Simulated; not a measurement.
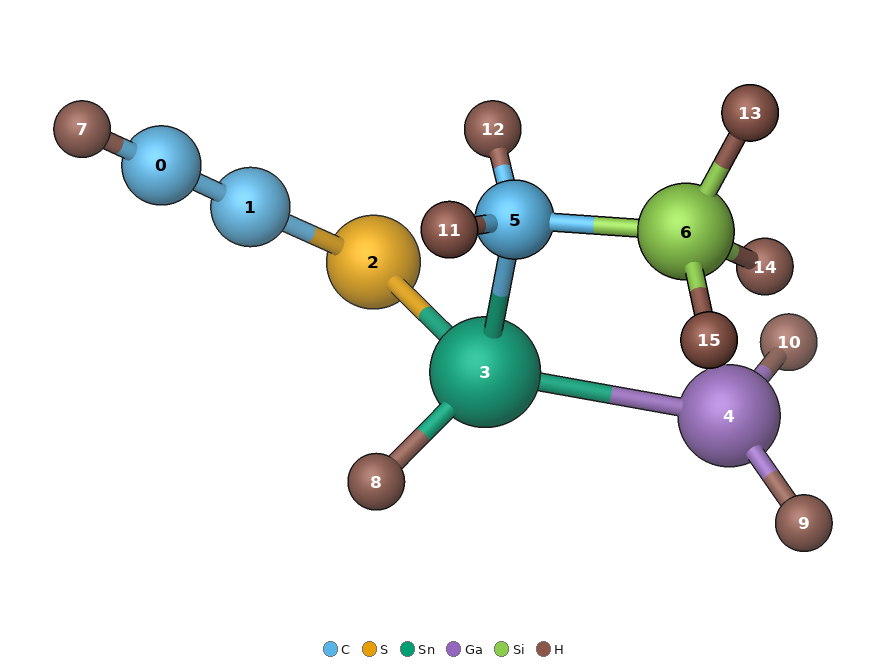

The picture shows the input geometry. Atoms are numbered from 0, in the order of the input.

The calculation was set up as follows.

```yaml
crystal:
  periodic: [false, false, false]
  atoms:
    - {symbol: C, position_ang: [-2.517425, 1.810735, 2.576280]}
    - {symbol: C, position_ang: [-1.532770, 2.137663, 1.959681]}
    - {symbol: S, position_ang: [-0.150819, 2.607353, 1.134491]}
    - {symbol: Sn, position_ang: [-0.340200, 0.945157, -0.655646]}
    - {symbol: Ga, position_ang: [1.957782, 0.581302, -1.890008]}
    - {symbol: C, position_ang: [-0.410035, -0.948644, 0.419968]}
    - {symbol: Si, position_ang: [0.816601, -2.037168, -0.429389]}
    - {symbol: H, position_ang: [-3.388349, 1.535432, 3.121441]}
    - {symbol: H, position_ang: [-1.854665, 1.253403, -1.386640]}
    - {symbol: H, position_ang: [1.959701, -0.038873, -3.329436]}
    - {symbol: H, position_ang: [3.253259, 1.132186, -1.203615]}
    - {symbol: H, position_ang: [-1.414590, -1.373819, 0.420454]}
    - {symbol: H, position_ang: [-0.124554, -0.724448, 1.450249]}
    - {symbol: H, position_ang: [1.433578, -3.132428, 0.363295]}
    - {symbol: H, position_ang: [2.020085, -1.177391, -0.839664]}
    - {symbol: H, position_ang: [0.292431, -2.570462, -1.711453]}
basis:
  gaussian: {orbitals: def2-SVP}
hamiltonian: {xc: {name: BLYP}, dispersion: d4}
md: {timestep: 0.5 fs, n_steps: 30, ensemble: nvt_langevin, temperature: 700, initial_velocities: maxwell_boltzmann, friction: 0.01, seed: 797}
```

It was started with:

```sh
dft run in.yaml --threads 2 --pin off --events-out ev --progress --plain --max-ram 22528MiB --backend cuda --devices 0, --max-vram 18GiB
```

Output (its end):

```
mean field -80160.60464105 eV, -2945.8478857492 hartree, gradient 2.4e-5 eV, S^2 0.000000; 0 other end points of the search recorded, 0 dependent functions left out
the calculation of the forces begins
reference -80160.60511576 eV, -2945.8479031946 hartree; 55, 55 occupied and 126, 126 virtual orbitals, 2043 factors
2043 factors; their error is unknown
mean field -80160.60464105 eV, -2945.8478857492 hartree, gradient 2.3e-5 eV, S^2 0.000000; 1 other end points of the search recorded, 0 dependent functions left out
the calculation of the forces begins
reference -80160.60511576 eV, -2945.8479031946 hartree; 55, 55 occupied and 126, 126 virtual orbitals, 2043 factors
md step    30: t =    15.00 fs  T =   363.8 K  F+E_penalty+E_count = -80161.74273677 eV  E_kin = 0.752492 eV  (35 SCF iters, 3 dispersion substeps)
Total energy: -80161.74321148 eV, -2945.8897274408 hartree
Atom 0 at    -2.570037     1.779664     2.637579 Å, force    -0.864240    -0.769227     0.157654 eV/Å
Atom 1 at    -1.549135     2.251579     2.165185 Å, force     1.685728     0.143173    -1.778227 eV/Å
Atom 2 at    -0.172630     2.633770     1.130729 Å, force    -0.421397     0.736931     1.640143 eV/Å
Atom 3 at    -0.340346     0.952393    -0.646729 Å, force    -0.639356    -0.049039    -0.366017 eV/Å
Atom 4 at     1.965251     0.616754    -1.930020 Å, force    -1.070735    -0.221476     0.083891 eV/Å
Atom 5 at    -0.419092    -0.982335     0.368115 Å, force    -0.698299    -0.404783    -0.009067 eV/Å
Atom 6 at     0.877097    -2.038330    -0.448775 Å, force    -0.603778     0.365895    -0.402005 eV/Å
Atom 7 at    -3.433425     1.165077     2.871382 Å, force     0.044229     0.404253     0.367354 eV/Å
Atom 8 at    -1.998724     1.147903    -1.055559 Å, force    -0.188582     0.173706    -0.481239 eV/Å
Atom 9 at     2.196572    -0.145738    -3.218297 Å, force    -0.355465    -0.532594    -1.102957 eV/Å
Atom 10 at     3.283837     1.072549    -1.448692 Å, force     1.423832     0.855555     0.959293 eV/Å
Atom 11 at    -1.437857    -1.485588     0.297989 Å, force     0.744932     0.559375     0.102452 eV/Å
Atom 12 at    -0.202041    -0.709170     1.416879 Å, force     0.033630    -0.257326     0.129984 eV/Å
Atom 13 at     1.396044    -2.978093     0.504970 Å, force     0.683778    -1.061315     0.523470 eV/Å
Atom 14 at     2.095241    -1.146472    -0.810828 Å, force    -0.205836    -0.147826    -0.109388 eV/Å
Atom 15 at     0.286535    -2.685024    -1.697083 Å, force     0.431560     0.204699     0.284658 eV/Å
Dipole moment:    -0.013905    -0.577828    -0.315187 e Å
```

The calculation finished and met its thresholds.

The run behind this (16 atoms in its input) took 46 s on one NVIDIA H100 GPU, with 2 threads of AMD EPYC 7R13. The host and GPU were shared, so the time is rough. The program was a development build.
